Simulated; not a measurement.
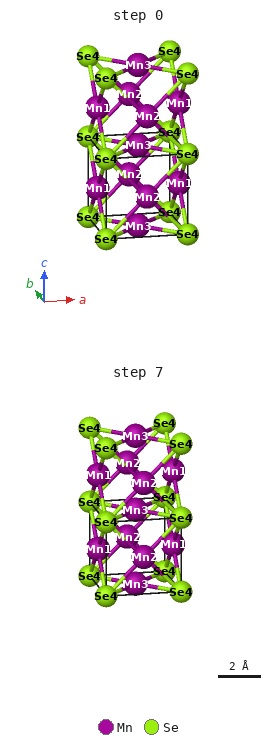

The structure of a crystal of Mn₃Se (built on the Cu3Au (L1_2)_221 type) (coarse preliminary run) before (top) and after (bottom) a relaxation, at one scale.

Style: ball-and-stick. Shown: the cell of the calculation, repeated 1 × 1 × 2 with one cell outlined, slightly off an axis.

Case: Cu3Au (L1_2) type (Pm-3m, No. 221).

Method: DFT PBE, scalar-relativistic, plane waves, PAW. Set-up: plane-wave cutoff 420 eV; k-point mesh 4 × 4 × 4; occupations gaussian; smearing width 0.1 eV; collinear spin; cell and atoms relaxed; force threshold 0.04 eV/Å; at most 70 steps.

Summarise the run.

No atom moves by more than 0.005 Å relative to the cell. The drawn cell changes as follows: a = b = c 3.994 → 3.677 Å (−7.9 %); the volume changes by −22.0 %. Near-neighbour distances that change, for instance: Mn1–Se4 2.824 → 2.600 Å, Mn1–Mn2 2.824 → 2.600 Å. The space group stays Pm-3m (No. 221). Over 5 accepted moves (7 points after the start) the energy falls by 143 meV per atom. All forces vanish by symmetry, so only the cell relaxes. The pressure goes from −4.63 to 0.01 GPa. The line search rejected the trial step at point 4 of the run. The SCF was repeated once at an unchanged geometry on a basis and grid sized afresh for the cell, which shifted the energy by 1.1 meV per atom at most. Cost: 32 s on 1 thread of Arm Neoverse V2 (shared host), peak memory 0.35 GiB.

Limits of the set-up: the k-point mesh is coarse for a cell with partly filled bands.
